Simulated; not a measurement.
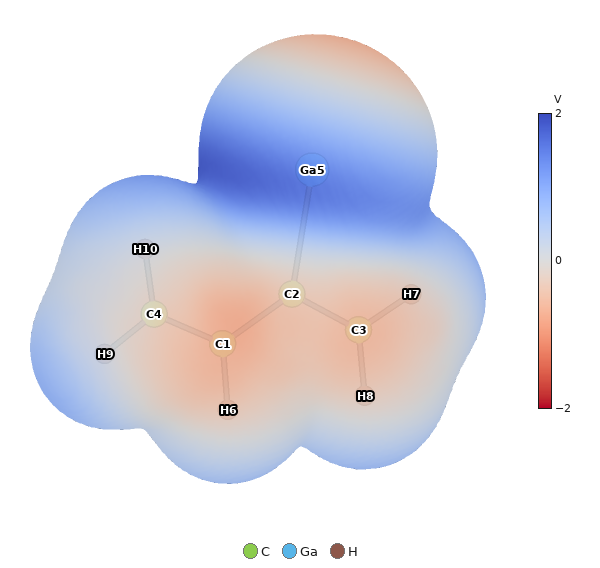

*C₄H₅Ga. The electrostatic potential painted on the density surface at 0.002 e/bohr³, seen at a tilt; the colour scale runs from red (negative) to blue (positive).*

Geometry: B3LYP/6-31G*.

Computed with isolated molecule in a Gaussian basis; Kohn-Sham density functional theory, functional PBE0.

```xyz
10

C     1.4421    0.2389   -0.2693
C     0.0722   -0.0710    0.1449
C    -0.8070    0.9208    0.4068
C     2.3864   -0.6714   -0.5493
Ga   -0.9012   -1.8646    0.4435
H     1.7047    1.2987   -0.3536
H    -1.8372    0.7202    0.7182
H    -0.5613    1.9842    0.3292
H     3.3883   -0.3817   -0.8524
H     2.1926   -1.7409   -0.4856
```

### Where is the surface potential most negative and most positive?

The most negative region (about −0.7 V) lies over the π face of C1 and C4, the most positive (about +1.8 V) over Ga5.

### What dipole moment does the calculation give?

Its dipole moment is 0.35 D.

The run behind this (10 atoms in its input) took 7.2 s (wall time) on 2 threads of Intel Xeon Platinum 8488C (Sapphire Rapids). The host was shared, so the time is rough. The program was a development build.
